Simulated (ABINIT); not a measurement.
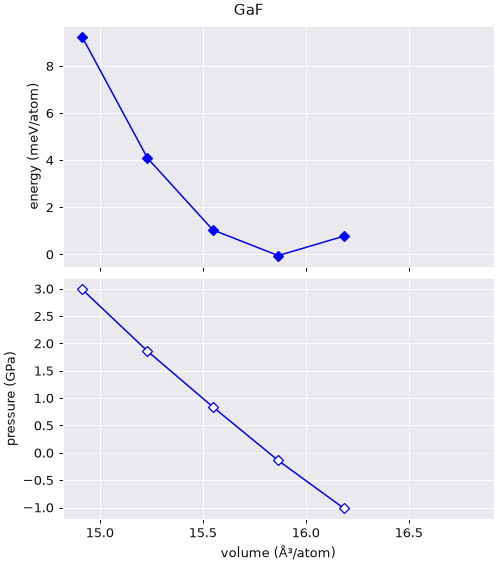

Plotted: energy and pressure against volume for GaF, space group Pm-3m (No. 221) (cell built by us, not taken from a database).

Starting cell:
```xyz
2
Lattice="3.1659 0.0000 0.0000 0.0000 3.1659 0.0000 0.0000 0.0000 3.1659" Properties=species:S:1:pos:R:3 pbc="T T T"
Ga    0.0000    0.0000    0.0000
F     1.5830    1.5830    1.5830
```

Method: plane-wave DFT, no spin polarisation; energies at scaled volumes of the given cell, shape and fractions fixed, counted from the fit's minimum, third-order Birch-Murnaghan fit (ABINIT 10.8.3). Level: PBE.

k mesh 8×8×8; occupations Fermi–Dirac; smearing width 0.05 eV; potentials JTH PAW PBE v2.0; wave cutoff 625.9 eV; program settings ecut fine grid 1224.51 eV.

The points at volume 16.50 Å³/atom and 16.82 Å³/atom are left out of the plot. What values does the calculation give there?

| volume (Å³/atom) | energy (meV/atom) | pressure (GPa) |
| --- | --- | --- |
| 16.50 | 3.17 | −1.76 |
| 16.82 | 6.96 | −2.43 |

Caveats: pressures at fixed basis lie under the slope of the energies.

Run time: the PBE equation of state behind this (2 atoms in its input) took 95 s of wall time on one thread of Arm Neoverse V1. Launch command: `abinit run.abi > log 2>&1`. The host was shared with other jobs.
